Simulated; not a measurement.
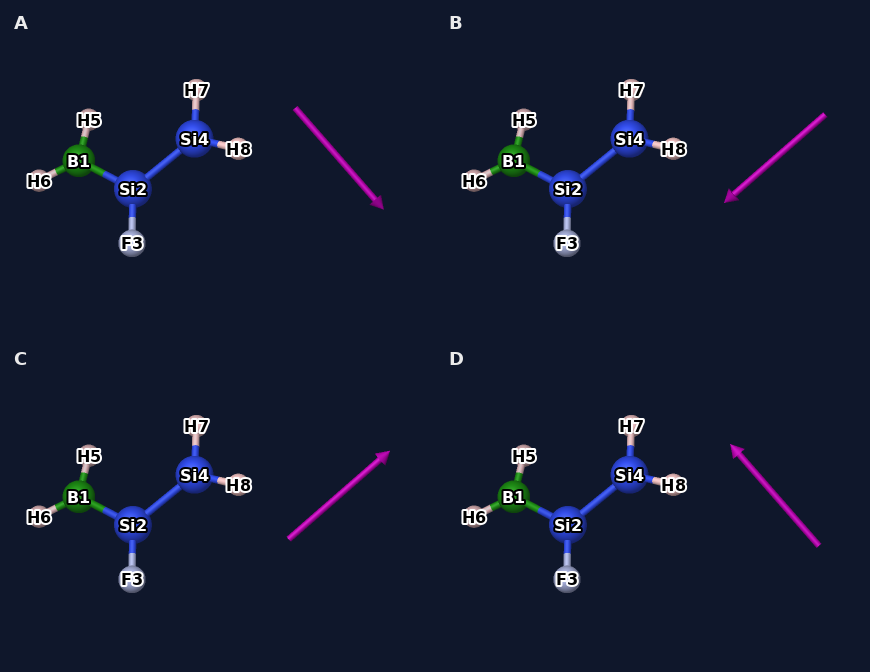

The same molecule four times, each with an arrow. Computed geometry: PBE-D4/def2-SVP optimisation. No frequency run is at hand to confirm it as a minimum. Method: RKS PBE-D4/def2-SVP.

Question: Which arrow points along the dipole moment, from the negative to the positive end?

Answer: C. The dipole moment is 1.65 D; it points from the side of H6 to the side of H7, H8 (the outermost atoms at the two ends).

Run time: the run behind this (8 atoms in its input) took 20 s of wall time on 2 threads of Arm Neoverse V2. The host was shared with other jobs. The program was a development build.
